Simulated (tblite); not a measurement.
**IPEA1-xTB run of C2H6MgS2 (SMILES C[S][Mg][S]C)**

What is the solvation energy at fixed shape (ALPB, ether) of C2H6MgS2 at IPEA1-xTB? The job is set up through a Python script.

Program for the calculation: tblite 0.8.0.

3 further runs of the same task are left out: 3 set aside as unsound or not needed.

### 1 The system as given

C2H6MgS2: 11 atoms, total charge 0, spin state singlet. As SMILES, `C[S][Mg][S]C`. The coordinates come from a PBE0-D4/def2-TZVP relaxation.

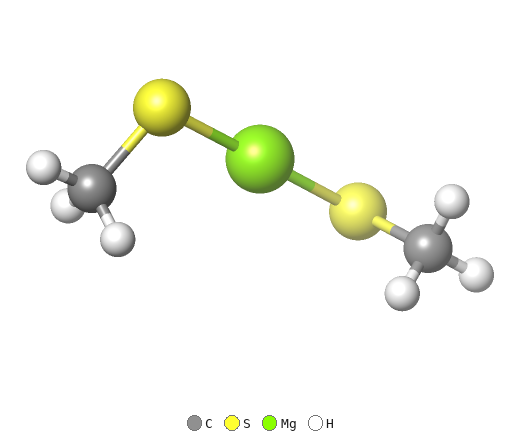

Viewed from a chosen angle; carbon grey, sulfur yellow, magnesium green, hydrogen white.

### 2 A calculation of the kind “dissociation” at IPEA1-xTB

The input, job.py:

```python
import json
import numpy as np
from tblite.interface import Calculator

symbols = ["C", "S", "Mg", "S", "C", "H", "H", "H", "H", "H", "H"]
numbers = np.array([6, 16, 12, 16, 6, 1, 1, 1, 1, 1, 1])
positions = np.array([  # bohr
    [-1.203945, -2.625019, 4.900438],
    [-0.612838, -4.283253, 1.929599],
    [1.358146, -1.315249, -0.509092],
    [3.309477, 1.674864, -2.936823],
    [0.706758, 3.108599, -4.695969],
    [0.545564, -2.040526, 5.816010],
    [-2.166760, -3.952929, 6.145956],
    [-2.426975, -0.988705, 4.640411],
    [-0.673309, 3.992046, -3.448372],
    [1.525954, 4.576161, -5.886686],
    [-0.238861, 1.746107, -5.916732],
])

def run(atoms, charge, uhf):
    xtb = Calculator("IPEA1-xTB", numbers[atoms], positions[atoms], charge=charge, uhf=uhf)
    xtb.set("verbosity", 0)
    return xtb.singlepoint()

sp = run(list(range(len(numbers))), 0, 0)
a, b = [0, 1, 2, 3, 4, 6, 7, 8, 9, 10], [5]  # atoms on either side of the bond
channels = [[0, 1, 0, 1], [1, 0, -1, 0]]  # charge and unpaired electrons of a, then of b
print(f"whole molecule: E = {sp.get('energy'):.8f} Eh")
print("fragment a:", " ".join(symbols[i] for i in a), "  fragment b:", " ".join(symbols[i] for i in b))
de = []
for qa, na, qb, nb in channels:
    ea, eb = run(a, qa, na).get("energy"), run(b, qb, nb).get("energy")
    de.append(float(ea + eb - sp.get("energy")))
    print(f"a({qa:+d}, {na}) + b({qb:+d}, {nb}): E(a) = {ea:.6f}, E(b) = {eb:.6f} Eh, snapping energy {de[-1] * 627.5095:.3f} kcal/mol")
out = {k: np.asarray(sp.get(k)).tolist() for k in ("energy", "gradient", "charges", "dipole", "orbital-energies", "orbital-occupations")}
out.update(symbols=symbols, positions=(positions * 0.529177210903).tolist(), snap=de)
json.dump(out, open("results.json", "w"))
```

Run with:

```
$ python job.py
```

Standard output:

```text
whole molecule: E = -16.52248719 Eh
fragment a: C S Mg S C H H H H H   fragment b: H
a(+0, 1) + b(+0, 1): E(a) = -15.842345, E(b) = -0.386674 Eh, snapping energy 184.154 kcal/mol
a(+1, 0) + b(-1, 0): E(a) = -15.406091, E(b) = -0.620929 Eh, snapping energy 310.911 kcal/mol
```

Wall time 0.51 s (1 thread of AMD EPYC (Zen 3), shared host).

### 3 A calculation of the kind “dissociation” at IPEA1-xTB (ALPB ether)

The input, calc.py:

```python
import json
import numpy as np
from tblite.interface import Calculator

symbols = ["C", "S", "Mg", "S", "C", "H", "H", "H", "H", "H", "H"]
numbers = np.array([6, 16, 12, 16, 6, 1, 1, 1, 1, 1, 1])
positions = np.array([  # bohr
    [-1.203945, -2.625019, 4.900438],
    [-0.612838, -4.283253, 1.929599],
    [1.358146, -1.315249, -0.509092],
    [3.309477, 1.674864, -2.936823],
    [0.706758, 3.108599, -4.695969],
    [0.545564, -2.040526, 5.816010],
    [-2.166760, -3.952929, 6.145956],
    [-2.426975, -0.988705, 4.640411],
    [-0.673309, 3.992046, -3.448372],
    [1.525954, 4.576161, -5.886686],
    [-0.238861, 1.746107, -5.916732],
])

def run(atoms, charge, uhf):
    xtb = Calculator("IPEA1-xTB", numbers[atoms], positions[atoms], charge=charge, uhf=uhf)
    xtb.set("verbosity", 0)
    xtb.add("alpb-solvation", "ether")
    return xtb.singlepoint()

sp = run(list(range(len(numbers))), 0, 0)
a, b = [0, 1, 2, 3, 4, 5, 6, 7, 8, 10], [9]  # atoms on either side of the bond
channels = [[0, 1, 0, 1], [1, 0, -1, 0]]  # charge and unpaired electrons of a, then of b
print(f"whole molecule: E = {sp.get('energy'):.8f} Eh")
print("fragment a:", " ".join(symbols[i] for i in a), "  fragment b:", " ".join(symbols[i] for i in b))
de = []
for qa, na, qb, nb in channels:
    ea, eb = run(a, qa, na).get("energy"), run(b, qb, nb).get("energy")
    de.append(float(ea + eb - sp.get("energy")))
    print(f"a({qa:+d}, {na}) + b({qb:+d}, {nb}): E(a) = {ea:.6f}, E(b) = {eb:.6f} Eh, snapping energy {de[-1] * 2625.4996:.3f} kJ/mol")
out = {k: np.asarray(sp.get(k)).tolist() for k in ("energy", "gradient", "charges", "dipole", "orbital-energies", "orbital-occupations")}
out.update(symbols=symbols, positions=(positions * 0.529177210903).tolist(), snap=de)
json.dump(out, open("results.json", "w"))
```

Run with:

```
$ python calc.py
```

Standard output:

```text
whole molecule: E = -16.53534606 Eh
fragment a: C S Mg S C H H H H H   fragment b: H
a(+0, 1) + b(+0, 1): E(a) = -15.852243, E(b) = -0.381206 Eh, snapping energy 792.630 kJ/mol
a(+1, 0) + b(-1, 0): E(a) = -15.469394, E(b) = -0.802435 Eh, snapping energy 691.864 kJ/mol
```

It took 0.37 s on 1 thread of AMD EPYC (Zen 3), shared host.

### 4 Outcome

Level: IPEA1-xTB.

```
                                        quantity         value
                         gas phase: total energy  -16.52249 Eh
                        gas phase: dipole moment        2.16 D
                          gas phase: HOMO energy     -10.66 eV
                          gas phase: LUMO energy      -7.43 eV
                        gas phase: HOMO–LUMO gap       3.23 eV
             gas phase: largest force on an atom    0.432 eV/Å
                       ALPB, ether: total energy  -16.53535 Eh
                      ALPB, ether: dipole moment        2.29 D
                        ALPB, ether: HOMO energy     -10.55 eV
                        ALPB, ether: LUMO energy      -7.26 eV
                      ALPB, ether: HOMO–LUMO gap       3.29 eV
           ALPB, ether: largest force on an atom    0.489 eV/Å
energy change from gas to solvent at fixed shape     -0.350 eV
```

In words: The solvent model (ALPB, ether) lowers the energy by 0.35 eV (−8.1 kcal/mol) at the same shape. The largest force (ALPB, ether) is 0.49 eV/Å: the shape isn't a stationary point for this species at this level. The largest force (gas phase) is 0.43 eV/Å: the shape isn't a stationary point for this species at this level. Mulliken charges (gas phase) run from -0.29 on S2 to +0.33 on Mg3. Mulliken charges (ALPB, ether) run from -0.30 on S2 to +0.34 on Mg3.
